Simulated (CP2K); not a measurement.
# C4H6O2 (SMILES C=CC(=O)OC): PM6

Aim: the energy change on altering one bond length of C4H6O2 at PM6, from 2 runs. 

Program for the calculation: CP2K 2026.2.

1 further run of the same task is left out (set aside as unsound or not needed).

### 1 The structure to begin with

The species is C4H6O2 (12 atoms), meant as a singlet with charge 0. As SMILES, `C=CC(=O)OC`. Geometry: relaxed at PBE0-D4/def2-TZVP. This is one conformer, not always the lowest.

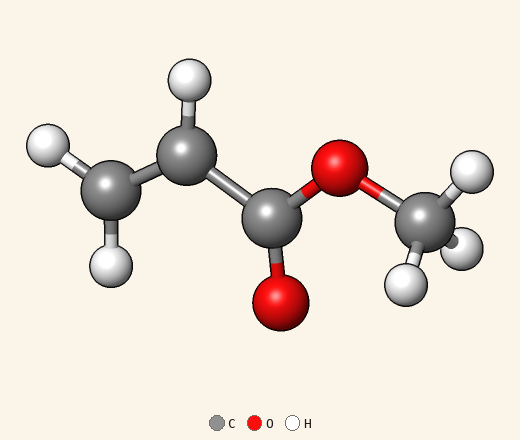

The structure, seen from a chosen angle (carbon grey, oxygen red, hydrogen white).

### 2 A single-point energy at PM6

The input, qs.inp:

```
&GLOBAL
   PROJECT qs
   RUN_TYPE ENERGY
   PRINT_LEVEL MEDIUM
&END

&FORCE_EVAL
   METHOD Quickstep
   &DFT
      &QS
         METHOD PM6
         EPS_DEFAULT 1.0E-10
         &SE
            &COULOMB
               CUTOFF [angstrom] 50
               RC_RANGE [angstrom] 0
            &END
            &EXCHANGE
               CUTOFF [angstrom] 50
               RC_RANGE [angstrom] 0
            &END
         &END
      &END
      &POISSON
         PERIODIC NONE
         POISSON_SOLVER ANALYTIC
      &END
      &SCF
         SCF_GUESS ATOMIC
         EPS_SCF 1.0E-06
         MAX_SCF 50
         &OT
            MINIMIZER DIIS
            PRECONDITIONER FULL_ALL
         &END
         &OUTER_SCF
            EPS_SCF 1.0E-06
            MAX_SCF 8
         &END
      &END
      &PRINT
         &MOMENTS
            PERIODIC F
            REFERENCE COM
            MAX_MOMENT 1
         &END
         &MO_CUBES
            NLUMO 1
            NHOMO -1
            WRITE_CUBE F
         &END
         &HIRSHFELD OFF
         &END
      &END
   &END
   &SUBSYS
      &CELL
         ABC 13.7 12.1 10
         PERIODIC NONE
      &END
      &COORD
         C      4.561950     7.227000     5.177450
         C      5.852350     7.122100     5.461650
         C      6.618050     5.927000     5.048350
         O      6.177250     4.981900     4.447850
         O      7.897950     6.027800     5.434950
         C      8.723350     4.923700     5.083950
         H      4.057850     6.432900     4.637650
         H      3.984750     8.094900     5.471950
         H      6.394250     7.891700     5.998850
         H      8.748650     4.792300     4.001150
         H      9.715250     5.160200     5.462550
         H      8.349450     4.005100     5.538750
      &END
   &END
&END
```

Command:

```console
$ OMP_NUM_THREADS=1 cp2k.psmp -i qs.inp -o qs.out
```

Log:

```text
CP2K| version string:                                       CP2K version 2026.2
 CP2K| Input file name                                                    qs.inp

 GLOBAL| Basis set file name                                           BASIS_SET
 GLOBAL| Potential file name                                           POTENTIAL
 GLOBAL| Coordinate file name                                      __STD_INPUT__
 GLOBAL| Method name                                                        CP2K
 GLOBAL| Project name                                                         qs
 GLOBAL| Run type                                                         ENERGY
 GLOBAL| FFT library                                                       FFTW3
 GLOBAL| Diagonalization library                                       ScaLAPACK
 GLOBAL| Global print level                                               MEDIUM
 GLOBAL| Total number of message passing processes                             1
 GLOBAL| Number of threads for this process                                    1
 GLOBAL| CPU model name                                                  UNKNOWN

 CELL| Volume [angstrom^3]:                                          1657.700000
 CELL| Vector a [angstrom]:      13.700     0.000     0.000   |a| =    13.700000
 CELL| Vector b [angstrom]:       0.000    12.100     0.000   |b| =    12.100000
 CELL| Vector c [angstrom]:       0.000     0.000    10.000   |c| =    10.000000
 CELL| Angle (b,c), alpha [degree]:                                    90.000000
 CELL| Angle (a,c), beta  [degree]:                                    90.000000
 CELL| Angle (a,b), gamma [degree]:                                    90.000000
 CELL| Numerically orthorhombic:                                             YES
 CELL| Periodicity                                                          NONE

 GENERATE|  Preliminary Number of Bonds generated:                             0
 GENERATE|  Achieved consistency in connectivity generation.

                                   2008 - 2015

 SEMIEMPIRICAL|                             Coulomb Integral cutoff/taper values
 SEMIEMPIRICAL| Cutoff [a.u.]                                             94.486
 SEMIEMPIRICAL| Taper  [a.u.]                                             94.486
 SEMIEMPIRICAL| Range  [a.u.]                                              0.000

 SEMIEMPIRICAL|                            Exchange Integral cutoff/taper values
 SEMIEMPIRICAL| Cutoff [a.u.]                                             94.486
 SEMIEMPIRICAL| Taper  [a.u.]                                             94.486
 SEMIEMPIRICAL| Range  [a.u.]                                              0.000

 ATOMIC KIND INFORMATION

  1. Atomic kind: C                                     Number of atoms:       4

     Orbital Basis Set                                             Carbon_STO-6G

       Number of orbital shell sets:                                           2
       Number of orbital shells:                                               2
       Number of primitive Cartesian functions:                               12
       Number of Cartesian basis functions:                                    4
       Number of spherical basis functions:                                    4
       Norm type:                                                              2

     AE Potential information for                                         Carbon
       Gaussian exponent of the core charge distribution:               3.373250
       Electronic configuration (s p d ...):                       2   2   0   0

  2. Atomic kind: O                                     Number of atoms:       2

     Orbital Basis Set                                             Oxygen_STO-6G

       Number of orbital shell sets:                                           2
       Number of orbital shells:                                               2
       Number of primitive Cartesian functions:                               12
       Number of Cartesian basis functions:                                    4
       Number of spherical basis functions:                                    4
       Norm type:                                                              2

     AE Potential information for                                         Oxygen
       Gaussian exponent of the core charge distribution:               3.753049
       Electronic configuration (s p d ...):                       2   4   0   0

  3. Atomic kind: H                                     Number of atoms:       6

     Orbital Basis Set                                           Hydrogen_STO-6G

       Number of orbital shell sets:                                           1
       Number of orbital shells:                                               1
       Number of primitive Cartesian functions:                                6
       Number of Cartesian basis functions:                                    1
       Number of spherical basis functions:                                    1
       Norm type:                                                              2

     AE Potential information for                                       Hydrogen
       Gaussian exponent of the core charge distribution:              12.500000
       Electronic configuration (s p d ...):                       1   0   0   0

 MOLECULE KIND INFORMATION

 All atoms are their own molecule, skipping detailed information

 TOTAL NUMBERS AND MAXIMUM NUMBERS

  Total number of            - Atomic kinds:                                   3
                             - Atoms:                                         12
                             - Shell sets:                                    18
                             - Shells:                                        18
                             - Primitive Cartesian functions:                108
                             - Cartesian basis functions:                     30
                             - Spherical basis functions:                     30

  Maximum angular momentum of the orbital basis functions:                     1

 MODULE QUICKSTEP: ATOMIC COORDINATES IN ANGSTROM

   Atom Kind Element         X             Y             Z       Z(eff)     Mass
      1    1 C     6      4.561950      7.227000      5.177450   4.0000  12.0107
      2    1 C     6      5.852350      7.122100      5.461650   4.0000  12.0107
      3    1 C     6      6.618050      5.927000      5.048350   4.0000  12.0107
      4    2 O     8      6.177250      4.981900      4.447850   6.0000  15.9994
      5    2 O     8      7.897950      6.027800      5.434950   6.0000  15.9994
      6    1 C     6      8.723350      4.923700      5.083950   4.0000  12.0107
[... 4 lines of this table left out ...]
     11    3 H     1      9.715250      5.160200      5.462550   1.0000   1.0079
     12    3 H     1      8.349450      4.005100      5.538750   1.0000   1.0079

 SCF PARAMETERS         Density guess:                                    ATOMIC
                        --------------------------------------------------------
                        max_scf:                                              50
                        max_scf_history:                                       0
                        max_diis:                                              4
                        --------------------------------------------------------
                        eps_scf:                                        1.00E-06
                        eps_scf_history:                                0.00E+00
                        eps_diis:                                       0.00E+00
                        eps_eigval:                                     1.00E-05
                        --------------------------------------------------------
                        level_shift [a.u.]:                             0.000000
                        --------------------------------------------------------
                        Outer loop SCF in use
                        No variables optimised in outer loop
                        eps_scf                                         1.00E-06
                        max_scf                                                8
                        No outer loop optimization
                        step_size                                       5.00E-01

 PW_GRID| Information for grid number                                          1
 PW_GRID| Cutoff [a.u.]                                                      1.0
 PW_GRID| spherical cutoff:                                                   NO
 PW_GRID|   Bounds   1             -6       5                Points:          12
 PW_GRID|   Bounds   2             -6       5                Points:          12
 PW_GRID|   Bounds   3             -4       4                Points:           9
 PW_GRID| Volume element (a.u.^3)   8.632         Volume (a.u.^3)     11186.7142
 PW_GRID| Grid span                                                    FULLSPACE

 POISSON| Solver                                                        ANALYTIC
 POISSON| Periodicity                                                       NONE

 Extrapolation method: initial_guess

 Number of electrons:                                                         34
 Number of occupied orbitals:                                                 17
 Number of molecular orbitals:                                                17

 Number of orbital functions:                                                 30
 Number of independent orbital functions:                                     30

 SCF WAVEFUNCTION OPTIMIZATION

  ----------------------------------- OT ---------------------------------------
  Minimizer      : DIIS                : direct inversion
                                         in the iterative subspace
                                         using   7 DIIS vectors
                                         safer DIIS on
  Preconditioner : FULL_ALL            : diagonalization, state selective
  Precond_solver : DEFAULT
  stepsize       :    0.15000000                  energy_gap     :    0.08000000
  eps_taylor     :   0.10000E-15                  max_taylor     :             4
  ----------------------------------- OT ---------------------------------------

  Step     Update method      Time    Convergence         Total energy    Change
  ------------------------------------------------------------------------------
     1 OT DIIS     0.15E+00    0.0     0.37248231       -35.0646671754 -3.51E+01
     2 OT DIIS     0.15E+00    0.0     0.21092265       -37.7104150242 -2.65E+00
     3 OT DIIS     0.15E+00    0.0     0.25500041       -39.0900460628 -1.38E+00
     4 OT DIIS     0.15E+00    0.0     0.19861794       -40.3260936151 -1.24E+00
     5 OT DIIS     0.15E+00    0.0     0.16832632       -40.9134064607 -5.87E-01
     6 OT DIIS     0.15E+00    0.0     0.16682712       -41.1513144373 -2.38E-01
[... 42 lines of this table left out ...]
    49 OT DIIS     0.15E+00    0.0     0.00115444       -42.4017310745 -4.00E-05
    50 OT DIIS     0.15E+00    0.0     0.00119397       -42.4017389829 -7.91E-06

  Leaving inner SCF loop after reaching    50 steps.

  Core-core repulsion energy [eV]:                           2929.12784639615620
  Core Hamiltonian energy [eV]:                             -1893.43316446201584
  Two-electron integral energy [eV]:                        -4379.00935516419213
  Electronic energy [eV]:                                   -4082.93784204411168

  Total energy [eV]:                                        -1153.80999564795547

  Atomic reference energy [eV]:                              1150.90605198531853
  Heat of formation [kcal/mol]:                               -66.96653703912722

  outer SCF iter =    1 RMS gradient =   0.12E-02 energy =        -42.4017389829

  ----------------------------------- OT ---------------------------------------
  Minimizer      : DIIS                : direct inversion
                                         in the iterative subspace
                                         using   7 DIIS vectors
                                         safer DIIS on
  Preconditioner : FULL_ALL            : diagonalization, state selective
  Precond_solver : DEFAULT
  stepsize       :    0.15000000                  energy_gap     :    0.08000000
  eps_taylor     :   0.10000E-15                  max_taylor     :             4
  ----------------------------------- OT ---------------------------------------

  Step     Update method      Time    Convergence         Total energy    Change
  ------------------------------------------------------------------------------
     1 OT DIIS     0.15E+00    0.0     0.00409368       -42.4017750032 -3.60E-05
     2 OT DIIS     0.15E+00    0.0     0.00234345       -42.4027790698 -1.00E-03
     3 OT DIIS     0.15E+00    0.0     0.00050857       -42.4032886520 -5.10E-04
     4 OT DIIS     0.15E+00    0.0     0.00012360       -42.4033196958 -3.10E-05
     5 OT DIIS     0.15E+00    0.0     0.00003581       -42.4033216864 -1.99E-06
     6 OT DIIS     0.15E+00    0.0     0.00002223       -42.4033218028 -1.16E-07
     7 OT DIIS     0.15E+00    0.0     0.00000619       -42.4033218698 -6.70E-08
     8 OT DIIS     0.15E+00    0.0     0.00000190       -42.4033218747 -4.95E-09
     9 OT DIIS     0.15E+00    0.0     0.00000054       -42.4033218752 -4.62E-10

  *** SCF run converged in     9 steps ***

  Core-core repulsion energy [eV]:                           2929.12784639615620
  Core Hamiltonian energy [eV]:                             -1893.88844130534380
  Two-electron integral energy [eV]:                        -4378.18494685903352
  Electronic energy [eV]:                                   -4082.98091473486102

  Total energy [eV]:                                        -1153.85306833870413

  Atomic reference energy [eV]:                              1150.90605198531853
  Heat of formation [kcal/mol]:                               -67.95981696308152

  outer SCF iter =    2 RMS gradient =   0.54E-06 energy =        -42.4033218752
  outer SCF loop converged in   2 iterations or   59 steps

 POPULATION ANALYSIS

  # Atom   Element   Kind        Atomic population                    Net charge
       1      C         1                 4.177585                     -0.177585
       2      C         1                 4.298750                     -0.298750
       3      C         1                 3.372399                      0.627601
       6      C         1                 4.192756                     -0.192756
       4      O         2                 6.525613                     -0.525613
       5      O         2                 6.398323                     -0.398323
[... 4 lines of this table left out ...]
      11      H         3                 0.841936                      0.158064
      12      H         3                 0.849825                      0.150175
 # Total charge                          34.000000                     -0.000000

 SE_DIPOLE| Dipole type                                             non-periodic
 SE_DIPOLE| Moment [a.u.]          -0.19805332      -0.48060262      -0.29826115
 SE_DIPOLE| Moment [Debye]         -0.50340129      -1.22156989      -0.75810416
 SE_DIPOLE| Derivative [a.u.]       0.00000000       0.00000000       0.00000000

 *** WARNING in qs_scf_post_se.F:140 :: Printing of MO cube files not ***
 *** implemented for Semi-Empirical method.                           ***

 ENERGY| Total FORCE_EVAL ( QS ) energy [hartree]            -42.403321875182598

 MEMORY| Estimated peak process memory [MiB]                                 139

 -------------------------------------------------------------------------------
 ----                             MULTIGRID INFO                            ----
 -------------------------------------------------------------------------------
 total grid count     :           930              cutoff [a.u.]            1.00

 -------------------------------------------------------------------------------
 -                                                                             -
 -                                T I M I N G                                  -
 -                                                                             -
 -------------------------------------------------------------------------------
 SUBROUTINE                       CALLS  ASD         SELF TIME        TOTAL TIME
                                MAXIMUM       AVERAGE  MAXIMUM  AVERAGE  MAXIMUM
 CP2K                                 1  1.0    0.003    0.003    0.522    0.522
 qs_energies                          1  2.0    0.000    0.000    0.516    0.516
 scf_env_do_scf                       1  3.0    0.000    0.000    0.512    0.512
 scf_env_do_scf_inner_loop           59  4.0    0.004    0.004    0.501    0.501
 qs_scf_new_mos                      59  5.0    0.000    0.000    0.453    0.453
 qs_scf_loop_do_ot                   59  6.0    0.000    0.000    0.453    0.453
 ot_scf_mini                         59  7.0    0.000    0.000    0.431    0.431
 dbcsr_multiply_generic            1318 10.3    0.023    0.023    0.385    0.385
 ot_mini                             59  8.0    0.000    0.000    0.295    0.295
 qs_ot_get_derivative                59  9.0    0.000    0.000    0.227    0.227
 make_m2s                          2636 11.3    0.011    0.011    0.159    0.159
 qs_ot_get_derivative_diag           49 10.0    0.001    0.001    0.145    0.145
 multiply_cannon                   1318 11.3    0.065    0.065    0.110    0.110
 qs_ot_get_p                         61  7.9    0.000    0.000    0.102    0.102
 make_images                       2636 12.3    0.031    0.031    0.086    0.086
 -------------------------------------------------------------------------------

 -------------------------------------------------------------------------------
```

Run time: 0.77 s. Hardware: 1 thread of Arm Neoverse V1, shared host.

(Part 1 of 2 ends here.)
